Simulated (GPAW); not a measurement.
# Ballistic transport through C2 in line between two Ir chains, cheap and dear, part 2 of 2

Wanted: the zero-bias transmission of C2 in line between two Ir chains on a ladder of levels, with run times.

GPAW 26.7.0; GPAW LCAO, PAW setups; Landauer transmission from Green's functions with principal layers (ASE), zero bias.

So far, transmission at the Fermi level (one spin): step 2 (GPAW, dzp, PBE, GPAW) 2.17; step 3 (basis szp(dzp), PBE, GPAW) 2.17; step 4 (basis sz(dzp), PBE, GPAW) 2.16; step 5 (LDA) 2.16.

## 8. Smearing 0.01: width = 0.01

Smearing helps the SCF of a metal converge, but it blurs occupations at band edges near the Fermi level.

This step: GPAW LCAO, PAW setups; Landauer transmission from Green's functions with principal layers (ASE), zero bias (GPAW 26.7.0).

File run.py:

```python
import json
import numpy as np
from ase import Atoms
from ase.transport.calculators import TransportCalculator
from gpaw import GPAW, FermiDirac
from gpaw.lcao.tools import get_lcao_hamiltonian
from scipy.linalg import eigh

# The junction with lead layers at both ends, along the third cell vector
device = Atoms(
    ['Ir', 'Ir', 'Ir', 'Ir', 'Ir', 'Ir', 'Ir', 'C', 'C', 'Ir', 'Ir', 'Ir', 'Ir', 'Ir', 'Ir', 'Ir'],
    positions=[
        [4.50000, 4.50000, 1.15000],
        [4.50000, 4.50000, 3.45000],
        [4.50000, 4.50000, 5.75000],
        [4.50000, 4.50000, 8.05000],
        [4.50000, 4.50000, 10.35000],
        [4.50000, 4.50000, 12.65000],
        [4.50000, 4.50000, 14.95000],
        [4.50000, 4.50000, 16.70850],
        [4.50000, 4.50000, 17.94850],
        [4.50000, 4.50000, 19.70700],
        [4.50000, 4.50000, 22.00700],
        [4.50000, 4.50000, 24.30700],
        [4.50000, 4.50000, 26.60700],
        [4.50000, 4.50000, 28.90700],
        [4.50000, 4.50000, 31.20700],
        [4.50000, 4.50000, 33.50700]],
    cell=[[9.0, 0.0, 0.0], [0.0, 9.0, 0.0], [0.0, 0.0, 34.657]],
    pbc=True)

# One principal layer of the lead: the first 5 atoms of the device
lead = Atoms(
    ['Ir', 'Ir', 'Ir', 'Ir', 'Ir'],
    positions=[
        [4.50000, 4.50000, 1.15000],
        [4.50000, 4.50000, 3.45000],
        [4.50000, 4.50000, 5.75000],
        [4.50000, 4.50000, 8.05000],
        [4.50000, 4.50000, 10.35000]],
    cell=[[9.0, 0.0, 0.0], [0.0, 9.0, 0.0], [0.0, 0.0, 11.5]],
    pbc=True)

settings = dict(mode='lcao', basis='dzp', xc='PBE', h=0.2,
                occupations=FermiDirac(0.01), maxiter=250,
                mixer=dict(beta=0.1, nmaxold=8, weight=100.0),
                convergence=dict(density=0.0001))
energies = np.arange(-2, 2 + 1e-9, 0.05)
eta = 0.0001
n1, n2 = 1, 1
# k and -k transmit alike, so half of the mesh across the current serves
mesh = [(i, j) for i in range(n1) for j in range(n2) if (i, j) <= (-i % n1, -j % n2)]
weights = np.array([1 if (i, j) == (-i % n1, -j % n2) else 2 for i, j in mesh]) / (n1 * n2)

# [... helper functions left out ...]
fermi_lead = ground_state(lead, (1, 1, 10), 'lead.txt')
fermi_device = ground_state(device, (1, 1, 3), 'device.txt')
# [... loop over the mesh left out, but for ...]
        # Shift the lead onto the potential of the device's first layer
        shift = ((H[:, 0, 0] - H0[:, 0, 0]) / S0[0, 0]).real.mean()
# [...]
kT = 8.617333e-5 * 77
bias = [0.1, 0.2, 0.5, 1.0, 1.5, 2.0]
# [... integrals and printing left out ...]
```

Run with:

```console
$ OMP_NUM_THREADS=1 OPENBLAS_NUM_THREADS=1 python run.py
```

The program printed:

```text
basis functions: device 404, principal layer 135
Fermi level: lead -3.9305 eV, device -3.9102 eV; lead shifted by -0.0897 eV
largest coupling past the next layer 1.48e-06 eV, largest misfit of the first layer 0.153 eV
  E-E_F (eV)   T (one spin)  [channel counts left out]
    -2.000    2.0911e+00
    -1.950    2.0920e+00
    -1.900    2.0947e+00
    -1.850    2.0984e+00
    -1.800    2.1018e+00
    -1.750    2.1036e+00
    -1.700    2.1039e+00
    -1.650    2.1033e+00
    -1.600    2.1028e+00
    -1.550    2.1029e+00
    -1.500    2.1038e+00
    -1.450    2.1054e+00
    -1.400    2.1076e+00
    -1.350    2.1105e+00
    -1.300    2.1136e+00
    -1.250    2.1168e+00
[...]
1.650    1.8758e+00
     1.700    1.7945e+00
     1.750    1.6596e+00
     1.800    1.3971e+00
     1.850    6.5971e-01
     1.900    5.4348e-02
     1.950    5.3604e-02
     2.000    5.2958e-02
conductance at 77 K: 2.1763 G0 a cell; thermopower 0.01683 uV/K
current from the zero-bias T(E) at 0.1 V: 16.862 uA
current from the zero-bias T(E) at 0.2 V: 33.722 uA
current from the zero-bias T(E) at 0.5 V: 84.247 uA
current from the zero-bias T(E) at 1.0 V: 168.2 uA
current from the zero-bias T(E) at 1.5 V: 251.85 uA
current from the zero-bias T(E) at 2.0 V: 334.01 uA
```

It took 4.4 min on 1 thread of Arm Neoverse V2, shared host; peak memory 1.3 GiB.

Numbers from this step:

- conductance: 2.176 G₀
- largest coupling past the next principal layer: 1.48e-6 eV
- largest misfit of the first principal layer: 0.1534 eV
- shift that aligns the lead: -0.08968 eV
- transmission at the Fermi level (one spin): 2.176

One spin. Transmission, zone mean against energy, zero at the Fermi level:

```
energy (eV)  transmission, zone mean
    -2.0000                     2.09
    -1.7500                     2.10
    -1.5000                     2.10
    -1.2500                     2.12
    -1.0000                     2.13
    -0.7500                     2.14
    -0.5000                     2.16
    -0.2500                     2.17
    -0.0500                     2.18
     0.0000                     2.18
     0.2500                     2.17
     0.5000                     2.17
     0.7500                     2.17
     1.0000                     2.08
     1.2500                     2.05
     1.5000                     1.99
     1.7500                     1.66
     2.0000                   0.0530
```

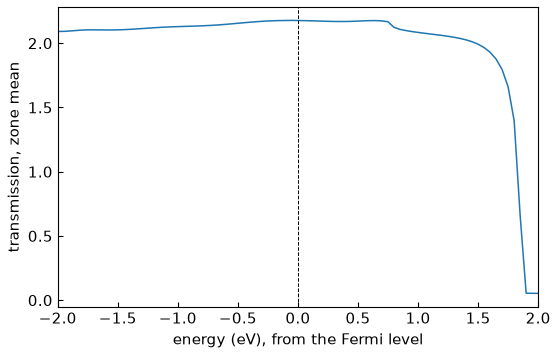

Transmission, zone mean against energy.

Not self-consistent under bias; the bias window is split evenly. The current through one cell, from the zero-bias transmission by bias:

```
bias (V)  current through one cell, from the zero-bias transmission (μA)
   0.100                                                            16.9
   0.200                                                            33.7
   0.500                                                            84.2
   1.000                                                             168
   1.500                                                             252
   2.000                                                             334
```

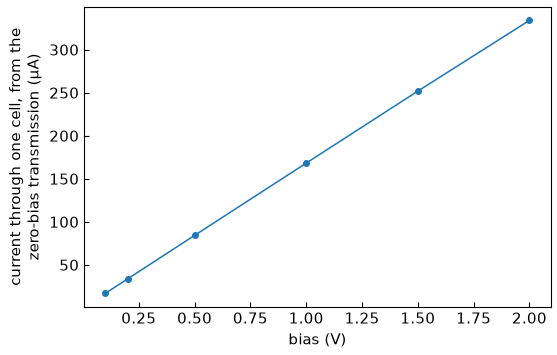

Current through one cell, from the zero-bias transmission against bias.

Table of transmission of the three most open eigenchannels by energy, zero at the Fermi level:

```
energy (eV)  channel 1  channel 2  channel 3
     -2.000      0.988      0.988      0.114
     -1.800      0.988      0.988      0.125
     -1.600      0.989      0.989      0.126
     -1.400      0.990      0.990      0.128
     -1.200      0.992      0.992      0.137
     -1.000      0.994      0.994      0.141
     -0.800      0.996      0.996      0.142
     -0.600      0.997      0.997      0.152
     -0.400      0.998      0.998      0.167
     -0.200      0.997      0.997      0.179
      0.000      0.997      0.997      0.181
      0.200      0.997      0.997      0.176
      0.400      0.998      0.998      0.171
      0.600      0.999      0.999      0.177
      0.800      0.998      0.998      0.127
      1.000      0.996      0.996     0.0927
      1.200      0.991      0.991     0.0780
      1.400      0.979      0.979     0.0682
      1.600      0.934      0.934     0.0611
      1.800      0.670      0.670     0.0561
      2.000     0.0530     4.7e-7     1.6e-9
```

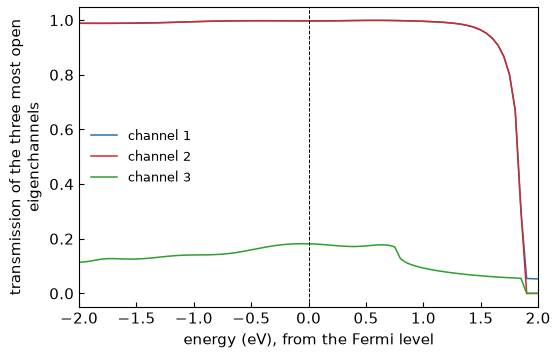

Transmission of the three most open eigenchannels against energy.

The conductance equals that of the dzp run to 0.2 %.

## 9. Temperature 30, grid spacing 0.16

Temperature enters only through the Fermi window. The real-space grid carries density and potential; a coarse one breaks translation symmetry along the lead and scatters electrons that should pass.

Changes to run.py since step 8:

```diff
@@ -43,4 +43,4 @@
 
-settings = dict(mode='lcao', basis='dzp', xc='PBE', h=0.2,
-                occupations=FermiDirac(0.01), maxiter=250,
+settings = dict(mode='lcao', basis='dzp', xc='PBE', h=0.16,
+                occupations=FermiDirac(0.1), maxiter=250,
                 mixer=dict(beta=0.1, nmaxold=8, weight=100.0),
@@ -61,3 +61,3 @@
 # [...]
-kT = 8.617333e-5 * 77
+kT = 8.617333e-5 * 30
 bias = [0.1, 0.2, 0.5, 1.0, 1.5, 2.0]
```

The program printed:

```text
basis functions: device 404, principal layer 135
Fermi level: lead -3.8818 eV, device -3.9697 eV; lead shifted by -0.0101 eV
largest coupling past the next layer 1.48e-06 eV, largest misfit of the first layer 0.077 eV
  E-E_F (eV)   T (one spin)  [channel counts left out]
    -2.000    2.0763e+00
    -1.950    2.0772e+00
    -1.900    2.0795e+00
    -1.850    2.0826e+00
    -1.800    2.0858e+00
    -1.750    2.0889e+00
    -1.700    2.0914e+00
    -1.650    2.0930e+00
    -1.600    2.0940e+00
    -1.550    2.0948e+00
    -1.500    2.0959e+00
    -1.450    2.0975e+00
    -1.400    2.0998e+00
    -1.350    2.1029e+00
    -1.300    2.1068e+00
    -1.250    2.1107e+00
[...]
1.650    1.9149e+00
     1.700    1.8706e+00
     1.750    1.8062e+00
     1.800    1.7033e+00
     1.850    1.5083e+00
     1.900    9.6629e-01
     1.950    5.7772e-02
     2.000    5.7048e-02
conductance at 30 K: 2.1737 G0 a cell; thermopower 0.001671 uV/K
current from the zero-bias T(E) at 0.1 V: 16.842 uA
current from the zero-bias T(E) at 0.2 V: 33.682 uA
current from the zero-bias T(E) at 0.5 V: 84.191 uA
current from the zero-bias T(E) at 1.0 V: 168.22 uA
current from the zero-bias T(E) at 1.5 V: 251.77 uA
current from the zero-bias T(E) at 2.0 V: 334.2 uA
```

The job ended after 4.1 min (1 thread; peak memory 2.5 GiB).

This step gave:

```
conductance                                 : 2.174 G₀
largest misfit of the first principal layer : 0.07698 eV
shift that aligns the lead                  : -0.01006 eV
transmission at the Fermi level (one spin)  : 2.174
```

One spin. Table of transmission, zone mean by energy, zero at the Fermi level:

```
energy (eV)  transmission, zone mean
    -2.0000                     2.08
    -1.7500                     2.09
    -1.5000                     2.10
    -1.2500                     2.11
    -1.0000                     2.13
    -0.7500                     2.14
    -0.5000                     2.16
    -0.2500                     2.17
     0.0000                     2.17
     0.2500                     2.17
     0.4000                     2.18
     0.5000                     2.17
     0.7500                     2.15
     1.0000                     2.08
     1.2500                     2.05
     1.5000                     1.99
     1.7500                     1.81
     2.0000                   0.0570
```

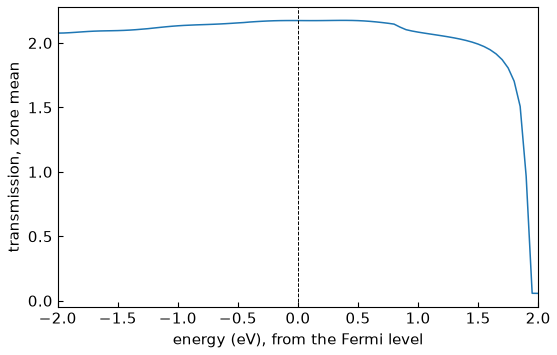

Transmission, zone mean, plotted against energy.

Not self-consistent under bias; the bias window is split evenly. Table of current through one cell, from the zero-bias transmission by bias:

```
bias (V)  current through one cell, from the zero-bias transmission (μA)
   0.100                                                            16.8
   0.200                                                            33.7
   0.500                                                            84.2
   1.000                                                             168
   1.500                                                             252
   2.000                                                             334
```

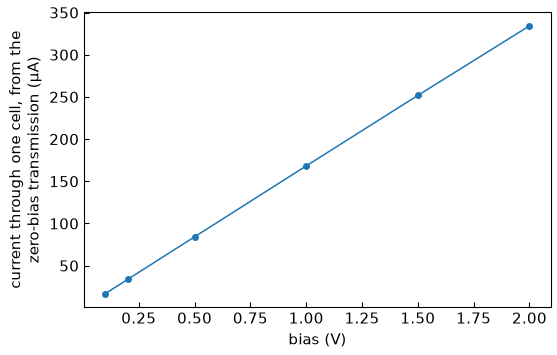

Current through one cell, from the zero-bias transmission, plotted against bias.

Table of transmission of the three most open eigenchannels by energy, zero at the Fermi level:

```
energy (eV)  channel 1  channel 2  channel 3
     -2.000      0.985      0.985      0.106
     -1.800      0.984      0.984      0.119
     -1.600      0.984      0.984      0.126
     -1.400      0.985      0.985      0.130
     -1.200      0.988      0.988      0.140
     -1.000      0.991      0.991      0.150
     -0.800      0.995      0.995      0.152
     -0.600      0.997      0.997      0.156
     -0.400      0.997      0.997      0.167
     -0.200      0.997      0.997      0.177
      0.000      0.997      0.997      0.179
      0.200      0.997      0.997      0.178
      0.400      0.998      0.998      0.178
      0.600      0.999      0.999      0.169
      0.800      0.998      0.998      0.150
      1.000      0.994      0.994     0.0956
      1.200      0.987      0.987     0.0804
      1.400      0.974      0.974     0.0713
      1.600      0.941      0.941     0.0649
      1.800      0.821      0.821     0.0603
      2.000     0.0570     1.1e-7     9.6e-9
```

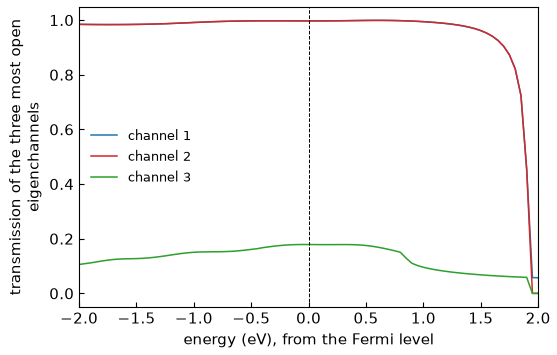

Transmission of the three most open eigenchannels, plotted against energy.

With these changes, and at 30 K in place of 77 K, the conductance is 2.17 G₀ against 2.17 in the dzp run; T at the Fermi level, which temperature doesn't enter, is 2.17 against 2.17.

## 10. Results

| Quantity | Value |
| --- | --- |
| conductance | 2.17 G₀ |
| transmission at the Fermi level, mean of the spins | 2.17 |

**Reading.** In the dzp basis the junction conducts 2.17 G₀ at 77 K, with T = 2.17 a spin at the Fermi level; the sz basis reaches that conductance within 10 %. At the Fermi level the three most open eigenchannels pass 1.00, 1.00 and 0.18. Measured against the first run (dzp), the nearest curve is that of dzp-LDA (r.m.s. 0.039) and the farthest that of szp (0.066). Over the compared runs wall time goes from 76 s (sz) to 154 s (dzp), on a shared host. The geometry was built from estimated bond lengths and not relaxed, so the numbers describe this model structure. The run had no spin polarisation, so a magnetic state, which chains and small molecules with open shells often have, wasn't tested. Spin-orbit coupling is left out, which matters for the heavy atoms here. An evenly spaced straight chain is an idealisation: free chains tend to dimerise, zigzag or, where a band edge lies near the Fermi level, turn magnetic. The currents use the zero-bias T(E) throughout, which holds only while the bias is small against the distance to the nearest feature. The thermopower isn't quoted: it samples T(E) farther from the Fermi level than the conductance does, and the energy grid wasn't tested for it.

[Logs are printed without paths, hosts, clocks, repeated set-up lines and the standing remarks that a program may print on its own settings, such as how far it seeks lower states.]

[Hosts, paths, dates, database ids (printed as entryN), source tags and the programs' standing remarks are cut or masked in the printed files.]
